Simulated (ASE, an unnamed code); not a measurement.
## How settings change the result for 1/2<111> screw dislocation dipole in a Li-Mo solid solution (120 atoms)

Aim: see how far forces, energy and pressure of 1/2<111> screw dislocation dipole in a Li-Mo solid solution (120 atoms) move when the settings change, and what each change costs. A setting counts as converged where the r.m.s. difference of forces stays under 1 % of the r.m.s. force.

Program: the unnamed code. Level of theory: Kohn-Sham DFT, PBE, PAW (set soft_2), plane waves. Results are calculated unless marked as measured.

### 1. The starting structure

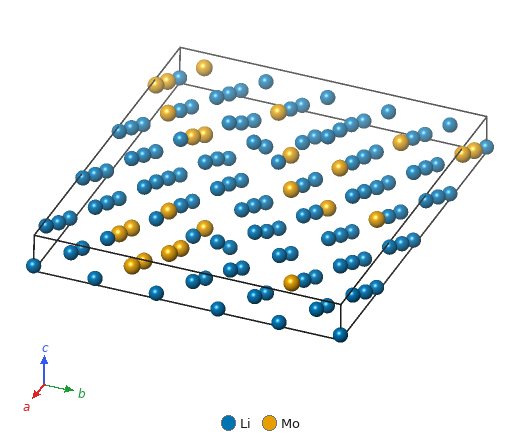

The starting structure, seen slightly off an axis (lithium blue, molybdenum orange). Some periodic images of atoms are drawn too.

The cell holds 120 atoms: 98 Li and 22 Mo. Cell: a = 33.742 Å, b = 24.397 Å, c = 2.982 Å, α = 93.5°, β = 90.0°, γ = 90.0°. It derives from Li and Mo. Bcc Li lattice (a = 3.4438 Å, the value set for the mixture), x, y, z along [11-2], [-110], [111], 4 x 5 x 1 period; two opposite 1/2<111> screw dislocations along z, half a cell apart on one glide plane, laid by the isotropic elastic field summed over images, cell tilted by half the Burgers vector; 22 of 120 Li sites given to Mo at random (lattice constant by Vegard's rule between Li and Mo); not relaxed, displaced by a Gaussian of 0.02 Å.

What the set-up can't give: The cell is under 6 Å thick along one periodic direction, so every atom has periodic images of itself close by, which move with it. The host structure and its lattice constant were typed by rule, without a check against the phase diagram.

### 2. Plane-wave single point

This run is the reference for what follows, at a cutoff of 420 eV.

The input, input.yaml:

```yaml
crystal:
  lattice:
    - [33.74221, 0.0, 0.0]
    - [0.0, 24.35134, -1.4912]
    - [0.0, 0.0, 2.98242]
  atoms:
    - { symbol: Li, position: [0.87596, 0.0995, 0.17494] }
    - { symbol: Li, position: [0.9577, 0.10071, 0.48334] }
    - { symbol: Li, position: [0.75103, 0.99937, 0.16387] }
    - { symbol: Li, position: [0.83319, 0.0012, 0.47414] }
    - { symbol: Li, position: [0.91648, 0.99968, 0.82211] }
    - { symbol: Mo, position: [0.87435, 0.29986, 0.19459] }
    - { symbol: Mo, position: [0.95836, 0.30048, 0.49728] }
    - { symbol: Mo, position: [0.75068, 0.20074, 0.27476] }
    - { symbol: Mo, position: [0.83387, 0.19944, 0.55109] }
    - { symbol: Li, position: [0.91611, 0.19978, 0.85441] }
    - { symbol: Li, position: [0.62459, 0.09967, 0.24395] }
    - { symbol: Li, position: [0.70783, 0.09945, 0.5616] }
    - { symbol: Li, position: [0.791, 0.10019, 0.88009] }
    - { symbol: Li, position: [0.50044, 0.99984, 0.16941] }
    - { symbol: Li, position: [0.58289, 0.00139, 0.50866] }
    - { symbol: Li, position: [0.66629, 0.00016, 0.85036] }
    - { symbol: Li, position: [0.87507, 0.50051, 0.10641] }
    - { symbol: Li, position: [0.95812, 0.49906, 0.45127] }
    - { symbol: Li, position: [0.74988, 0.40048, 0.43265] }
    - { symbol: Mo, position: [0.83389, 0.40023, 0.53165] }
    - { symbol: Mo, position: [0.91622, 0.40103, 0.8261] }
    - { symbol: Li, position: [0.62482, 0.3004, 0.43544] }
    - { symbol: Mo, position: [0.709, 0.30125, 0.72899] }
    - { symbol: Li, position: [0.79084, 0.29881, 0.93992] }
    - { symbol: Li, position: [0.50009, 0.20072, 0.35198] }
    - { symbol: Li, position: [0.58213, 0.19975, 0.68265] }
    - { symbol: Li, position: [0.6668, 0.20063, 0.98357] }
    - { symbol: Li, position: [0.37488, 0.10015, 0.24489] }
    - { symbol: Li, position: [0.45845, 0.1001, 0.58458] }
    - { symbol: Li, position: [0.54189, 0.1001, 0.9322] }
    - { symbol: Li, position: [0.25071, 0.00015, 0.15638] }
    - { symbol: Li, position: [0.33295, 0.00035, 0.50086] }
    - { symbol: Li, position: [0.41646, 4.0e-05, 0.83537] }
    - { symbol: Li, position: [0.87541, 0.69963, 0.08004] }
    - { symbol: Li, position: [0.95857, 0.70049, 0.4217] }
    - { symbol: Li, position: [0.7501, 0.60061, 0.93273] }
    - { symbol: Li, position: [0.83318, 0.60003, 0.36338] }
    - { symbol: Li, position: [0.91685, 0.60069, 0.75044] }
    - { symbol: Li, position: [0.62521, 0.49892, 0.70627] }
    - { symbol: Li, position: [0.70738, 0.50092, 0.08812] }
    - { symbol: Li, position: [0.79165, 0.49936, 0.68184] }
    - { symbol: Li, position: [0.50117, 0.39847, 0.58024] }
    - { symbol: Li, position: [0.5843, 0.40028, 0.89515] }
    - { symbol: Mo, position: [0.66718, 0.39985, 0.21258] }
    - { symbol: Li, position: [0.37427, 0.30045, 0.4257] }
    - { symbol: Li, position: [0.45796, 0.30043, 0.77548] }
    - { symbol: Li, position: [0.54214, 0.30004, 0.11899] }
    - { symbol: Mo, position: [0.24994, 0.20071, 0.25512] }
    - { symbol: Mo, position: [0.33365, 0.20011, 0.6358] }
    - { symbol: Li, position: [0.41703, 0.20019, 0.00778] }
    - { symbol: Li, position: [0.12482, 0.098, 0.17803] }
    - { symbol: Li, position: [0.20963, 0.10036, 0.52501] }
    - { symbol: Mo, position: [0.29159, 0.0999, 0.88534] }
    - { symbol: Li, position: [0.99933, 0.99958, 0.13844] }
    - { symbol: Mo, position: [0.08348, 0.99976, 0.48306] }
    - { symbol: Mo, position: [0.16656, 0.00081, 0.81982] }
    - { symbol: Li, position: [0.8763, 0.89844, 0.11495] }
    - { symbol: Li, position: [0.95887, 0.90208, 0.45721] }
    - { symbol: Li, position: [0.75003, 0.79981, 0.06381] }
    - { symbol: Li, position: [0.83316, 0.80056, 0.41265] }
    - { symbol: Mo, position: [0.91591, 0.80026, 0.77041] }
    - { symbol: Li, position: [0.62577, 0.69991, 0.93261] }
    - { symbol: Li, position: [0.70867, 0.7002, 0.30915] }
    - { symbol: Li, position: [0.79162, 0.70095, 0.69648] }
    - { symbol: Mo, position: [0.50113, 0.60091, 0.82128] }
    - { symbol: Li, position: [0.58237, 0.60049, 0.15903] }
    - { symbol: Li, position: [0.66715, 0.60086, 0.52039] }
    - { symbol: Li, position: [0.37549, 0.49954, 0.72937] }
    - { symbol: Li, position: [0.45754, 0.49855, 0.02143] }
    - { symbol: Li, position: [0.54114, 0.49908, 0.37733] }
    - { symbol: Li, position: [0.24981, 0.3989, 0.30081] }
    - { symbol: Li, position: [0.33299, 0.39898, 0.8671] }
    - { symbol: Li, position: [0.41704, 0.39964, 0.24111] }
    - { symbol: Li, position: [0.12508, 0.30133, 0.18898] }
    - { symbol: Li, position: [0.20926, 0.30009, 0.56553] }
    - { symbol: Li, position: [0.29312, 0.29955, 0.00858] }
    - { symbol: Li, position: [0.99958, 0.19983, 0.17274] }
    - { symbol: Li, position: [0.08345, 0.20054, 0.52246] }
    [... 36 atom lines left out ...]
    - { symbol: Li, position: [0.2914, 0.90027, 0.77376] }
    - { symbol: Li, position: [1.0e-05, 0.79986, 0.10699] }
    - { symbol: Li, position: [0.08361, 0.79903, 0.44433] }
    - { symbol: Mo, position: [0.16721, 0.79984, 0.76179] }
    - { symbol: Li, position: [0.04125, 0.69956, 0.76654] }
    - { symbol: Li, position: [0.04155, 0.89963, 0.78722] }
kpoints:
  mp_grid: { grid: [1, 1, 7] }
hamiltonian:
  xc: pbe
scf:
  occupations: { method: methfessel_paxton, width: 0.15 }
output:
  forces: true
  stress: true
  populations: true
  dos:
    method: { smearing: { sigma: 0.08 } }
    de: 0.1
    projected: { site_lists: { Li: [Li], Mo: [Mo] } }
  eigenvalues: true
  write_density: true
  write_potential: true
  volumetric_format: npy
  elf: true
```

Command:

```console
> dft run input.yaml --threads 4 --pin off --max-ram 8192MiB --backend cpu --events-out ev --progress --plain --runs-dir out
```

Numbers of over 12 decimals in the logs are rounded to 6 here.

Log:

```text
Engine: dft, aarch64-unknown-linux-gnu
Pseudopotentials: kind: paw
Pseudopotential: Li, paw, valence charge 3, recommended cutoff 420 eV (normal), Li.paw
Pseudopotential: Mo, paw, valence charge 14, recommended cutoff 420 eV (normal), Mo.paw
Functional definition: PBE
  parameter kappa = 0.804
  parameter beta = 0.066725
  exchange = pbe_x(kappa = kappa, mu = beta*pi^2/3)
  correlation = pbe_c(beta = beta)
Crystal: 120 atoms, lattice volume = 2450.559 Å³
Basis set: ecut = 420 eV, 47453 PW (Γ), exchange–correlation on 480×360×40 points (8 copies of the dense FFT grid, shifted against one another)
Bands: 421, of which v1, the nominal top of the filled ones, is band 301 counted from 1 (300 counted from 0)
Symmetry: 1 space group operations
Space group: P1 (ITA 1), of the structure as read, at distance tolerance 1.3e-4 Å
k-points: 4 of 7 (time reversal used)
Non-local potential: Li, projectors of the file, l = 0: 3, l = 1: 2, l = 2: 1
Non-local potential: Mo, projectors of the file, l = 0: 3, l = 1: 2, l = 2: 2, l = 3: 1
PAW form: soft (Blöchl's): semilocal exchange-correlation on the pseudo side does not see the compensation charge
PAW one-centre angular grid: Li, 110 points (default); XC on 64 Gauss nodes
PAW one-centre angular grid: Mo, 590 points (default); XC on 64 Gauss nodes
Initial density: superposition of atomic densities (neutral atoms: chi_scale 0, normalization atom), corrected by the library's trained network
Initial wavefunctions: pseudopotential atomic-orbital guess
Functional: x = pbe(κ = 0.804, μ = 0.219515), c = pbe(β = 0.066725)
SCF iter   1: F=—  HF=-129044.090893 eV  |F-HF|=—  |Δ(HF+E_count)|=         —  Δρ=6.80e-3  dr2=1.32e1  ethr=1.77e-3  ⟨swp⟩=9.8  Hψ=7342  notcnv=0
preconditioner: auto → Kerker (q_TF=auto, 2.159 Å⁻¹)  [metal: Δε(μ)=0.001 eV  Ē_g=2.964 eV  σ=0.150 eV  W_gap=0.01  n_scr=342 (ndim 8)  ℏωp=11.4 eV  f_vac=0.000  D(μ)=99.91/eV (n_scr^D=856)]
SCF iter   2: F=—  HF=-129043.937819 eV  |F-HF|=—  |Δ(HF+E_count)|=   1.53e-1  S|Δr|=    0.00e0  Δρ=3.12e-3  dr2=3.83e0  ethr=1.77e-3  ⟨swp⟩=1.0  Hψ=1940  notcnv=0
SCF iter   3: F=—  HF=-129043.904993 eV  |F-HF|=—  |Δ(HF+E_count)|=   3.28e-2  S|Δr|=    0.00e0  Δρ=1.10e-3  dr2=1.55e-1  ethr=6.36e-4  ⟨swp⟩=1.0  Hψ=1413  notcnv=0
SCF iter   4: F=—  HF=-129043.902473 eV  |F-HF|=—  |Δ(HF+E_count)|=   2.52e-3  S|Δr|=    0.00e0  Δρ=3.71e-4  dr2=2.11e-2  ethr=2.57e-5  ⟨swp⟩=1.0  Hψ=1413  notcnv=0
SCF iter   5: F=—  HF=-129043.902146 eV  |F-HF|=—  |Δ(HF+E_count)|=   3.27e-4  S|Δr|=    0.00e0  Δρ=3.06e-4  dr2=5.38e-3  ethr=3.51e-6  ⟨swp⟩=1.0  Hψ=1413  notcnv=0
SCF iter   6: F=—  HF=-129043.901841 eV  |F-HF|=—  |Δ(HF+E_count)|=   3.05e-4  S|Δr|=    0.00e0  Δρ=6.38e-5  dr2=4.19e-4  ethr=8.94e-7  ⟨swp⟩=1.2  Hψ=1414  notcnv=0
SCF iter   7: F=—  HF=-129043.901818 eV  |F-HF|=—  |Δ(HF+E_count)|=   2.32e-5  S|Δr|=    0.00e0  Δρ=4.54e-5  dr2=1.00e-4  ethr=6.96e-8  ⟨swp⟩=1.0  Hψ=1413  notcnv=0
SCF iter   8: F=—  HF=-129043.901817 eV  |F-HF|=—  |Δ(HF+E_count)|=   6.04e-7  S|Δr|=    0.00e0  Δρ=1.55e-5  dr2=1.46e-5  ethr=1.66e-8  ⟨swp⟩=2.0  Hψ=1838  notcnv=0
SCF iter   9: F=—  HF=-129043.901771 eV  |F-HF|=—  |Δ(HF+E_count)|=   4.66e-5  S|Δr|=    0.00e0  Δρ=5.09e-6  dr2=1.45e-6  ethr=2.42e-9  ⟨swp⟩=2.0  Hψ=2829  notcnv=0
SCF iter  10: F=—  HF=-129043.901771 eV  |F-HF|=—  |Δ(HF+E_count)|=   3.84e-9  S|Δr|=    0.00e0  Δρ=1.90e-6  dr2=1.90e-7  ethr=2.40e-10  ⟨swp⟩=2.0  Hψ=2056  notcnv=0
SCF iter  11: F=-129043.901771 eV  HF=-129043.901771 eV  |F-HF|=4.88e-8  |Δ(HF+E_count)|=   1.43e-9  S|Δr|=    0.00e0  Δρ=1.40e-6  dr2=6.48e-8  ethr=1.66e-11  ⟨swp⟩=13.5  Hψ=10252  notcnv=0
SCF 1 converged in 11 iterations: F = -129043.901771 eV  dr2 = 6.48e-8
  greatest PAW one-centre occupation: 1.000 electrons in one spin orbital (limit 2), on the Li atom at site 83 (counted from 0), in its partial waves of l = 0
SCF converged after 11 iterations
Stability not checked: this state was not tested for a lower state beside it, because cold or Methfessel-Paxton smearing, or corrected tetrahedra, fill the levels in a way that the test cannot read (fill_not_monotonic; see scf.lower_state_search)
Free energy (F): -129043.901771 eV
Harris-Foulkes:  -129043.901771 eV  (|F-HF|=4.88e-8)
Internal energy: -129043.853939 eV  (E = F + TS)
E sigma→0 (E₀):  -129043.889813 eV
Entropy (-TS):   -0.047832 eV (-0.399 meV/atom)
Fermi energy:    3.375047 eV
Step filling:    the computed levels leave a gap of 0.0020 eV = 0.0 smearing widths at the electron count; against every level under it full and every level over it empty, smearing changes F+E_penalty+E_count by -18.238 meV and its σ→0 estimate by -6.280 meV
--- Per-component energies (eV) ---
  E_band       = -14605.025301
  E_kinetic    = 11594.157605
  E_local      = -88631.600980  (includes V_loc(G=0)·N_el)
  E_nonlocal   = -78.651442
  E_hartree    = 36546.096731
  E_xc         = -4926.091999
  E_vxc        = -6175.677061  (∫ρ·V_xc dr)
  E_paw        = -72487.409194  (= ΣΔE_a)
  E_vpaw       = -4405.455225  (= ΣTr[D̂ρ^β])
  E_aug_tail   = 0.002172  (compensation charges beyond the density's cutoff)
  E_ewald      = -11060.356833
  E_smearing   = -0.047832  (= −TS)
  E_closure    = -0.000000  (closes the sum)
  Σ components = -129043.901771   (vs F -129043.901771, Δ=0.00e0)
--- Forces (eV/Å), atoms counted from 1 ---
  atom   1  Li    -0.22774908     0.22632825    -0.10494304
  atom   2  Li     0.37590620    -0.11933371    -0.05700101
  atom   3  Li    -0.08393645    -0.04266013     0.00627711
  atom   4  Li     0.02544764    -0.02060353     0.01875120
  atom   5  Li    -0.01906212     0.00225407    -0.02842310
  atom   6  Mo     0.44643705     0.62214100     0.57247750
  atom   7  Mo    -2.53587097     1.79773043     0.07671749
  atom   8  Mo     1.07006527     1.33531332     0.53628742
  atom   9  Mo    -1.29254589     1.21548343    -0.54181022
  atom  10  Li    -0.13094646     0.38000143     0.04684110
  atom  11  Li    -0.01068799     0.04130681     0.01183858
  atom  12  Li     0.13801123     0.21112361     0.07757244
  atom  13  Li     0.01860470     0.43573577    -0.02156920
  atom  14  Li     0.14065850    -0.29945740     0.07903770
[...]
atom 119  Li     0.00868986     0.02765937     0.00051445
  atom 120  Li     0.14021898     0.20913697     0.09102114
  max |Σ_I F_I| component: 4.77e-5 eV/Å
--- Stress (GPa, compression-positive) ---
       -5.299621       0.661006      -0.078394
        0.661006      -4.685192      -0.204833
       -0.078394      -0.204833     -10.374045
  P = ⅓ Tr σ = -6.7863 GPa (-67.863 kbar)
--- Band table (eV) ---
  k-point 0: bands = ["-57.7243", "-57.6467", "-57.5524", "-57.5250", [... 405 levels ...], "5.7468", "5.7922", "5.9108", "6.0206", "6.1872", "6.5637", "6.6587", "6.7404", "6.7951", "7.0043", "7.0107", "7.1046"]
[...]
--- Löwdin populations: 120 sites ---
  site symbol       q [e]
     0     Li      2.7955
     1     Li      2.7752
     2     Li      2.9023
[...]
119     Li      2.7795
  spilling = 0.017467 (of n_electrons = 602.000000)
```

Wall time 12 min (4 threads of Arm Neoverse V2, shared host); peak memory 6.3 GiB.

The program notes that it cut back its work space to fit the memory limit.

The run gave:

```
free energy                             : -129043.9018 eV
free energy per atom                    : -1075.3658 eV/atom
SCF cycles                              : 11
pressure                                : -6.786 GPa
r.m.s. force component                  : 0.5279 eV/Å
longest force                           : 3.51 eV/Å
Fermi energy                            : 3.375 eV
levels partly filled by over 2 per cent : 48
spilling of the projection              : 0.01747
```

The r.m.s. force component of 0.53 eV/Å and the pressure of -6.8 GPa set the scale for the differences below.

### 3. Functional BLYP

BLYP pairs Becke exchange with LYP correlation, a common choice for molecules and liquids; it tends to underbind solids.

This step: Kohn-Sham DFT, BLYP, PAW (set soft_2), plane waves (unnamed code).

input.yaml, the sections that differ from step 2:

```yaml
hamiltonian:
  xc: blyp
output:
  forces: true
  stress: true
  populations: intrinsic
  dos:
    method: { smearing: { sigma: 0.08 } }
    de: 0.1
    projected: { site_lists: { Li: [Li], Mo: [Mo] } }
  eigenvalues: true
# crystal, kpoints, scf: as in step 2
```

Log:

```text
[...]
Crystal: 120 atoms, lattice volume = 2450.559 Å³
Basis set: ecut = 420 eV, 47453 PW (Γ), exchange–correlation on 480×360×40 points (8 copies of the dense FFT grid, shifted against one another)
Bands: 421, of which v1, the nominal top of the filled ones, is band 301 counted from 1 (300 counted from 0)
Symmetry: 1 space group operations
[...]
k-points: 4 of 7 (time reversal used)
[...]
SCF iter   1: F=—  HF=-129369.522469 eV  |F-HF|=—  |Δ(HF+E_count)|=         —  Δρ=1.30e-2  dr2=2.06e1  ethr=1.77e-3  ⟨swp⟩=9.8  Hψ=7323  notcnv=0
[...]
SCF iter  12: F=—  HF=-129368.740242 eV  |F-HF|=—  |Δ(HF+E_count)|=   7.42e-8  S|Δr|=    0.00e0  Δρ=1.97e-6  dr2=1.69e-7  ethr=1.66e-11  ⟨swp⟩=10.0  Hψ=7062  notcnv=0
SCF iter  13: F=-129368.740242 eV  HF=-129368.740242 eV  |F-HF|=3.69e-8  |Δ(HF+E_count)|=   1.62e-8  S|Δr|=    0.00e0  Δρ=1.03e-6  dr2=5.95e-8  ethr=1.66e-11  ⟨swp⟩=3.0  Hψ=3936  notcnv=0
SCF 1 converged in 13 iterations: F = -129368.740242 eV  dr2 = 5.95e-8
[...]
SCF converged after 13 iterations
[...]
Free energy (F): -129368.740242 eV
[...]
Internal energy: -129368.691594 eV  (E = F + TS)
E sigma→0 (E₀):  -129368.728080 eV
Entropy (-TS):   -0.048648 eV (-0.405 meV/atom)
Fermi energy:    3.828942 eV
[...]
Σ components = -129368.740242   (vs F -129368.740242, Δ=0.00e0)
--- Forces (eV/Å), atoms counted from 1 ---
  atom   1  Li    -0.20454179     0.22343965    -0.09299854
  atom   2  Li     0.37691686    -0.13605790    -0.04629941
  atom   3  Li    -0.06684844    -0.05180264     0.00684442
  atom   4  Li     0.01693537    -0.03486191     0.01770950
[...]
atom 120  Li     0.13808703     0.21701537     0.08201315
  max |Σ_I F_I| component: 1.52e-5 eV/Å
--- Stress (GPa, compression-positive) ---
       -4.782447       0.603098      -0.090598
        0.603098      -4.230195      -0.211888
       -0.090598      -0.211888      -9.368029
  P = ⅓ Tr σ = -6.1269 GPa (-61.269 kbar)
--- Band table (eV) ---
[...]
--- intrinsic populations: 120 sites ---
  site symbol       q [e]
     0     Li      2.8337
     1     Li      2.8147
     2     Li      2.9737
[...]
119     Li      2.8177
  spilling = -0.000000 (of n_electrons = 602.000000)
```

Wall time 12 min (4 threads); peak memory 6.3 GiB.

Forces differ from the reference by 69 meV/Å r.m.s., 13 % of their size; the pressure by +0.66 GPa.

(Continued in part 2 of 2.)

[Logs are printed without paths, hosts, clocks, repeated set-up lines and the standing remarks that a program may print on its own settings, such as how far it seeks lower states.]

[Hosts, paths, dates, database ids (printed as entryN), source tags and the programs' standing remarks are cut or masked in the printed files.]
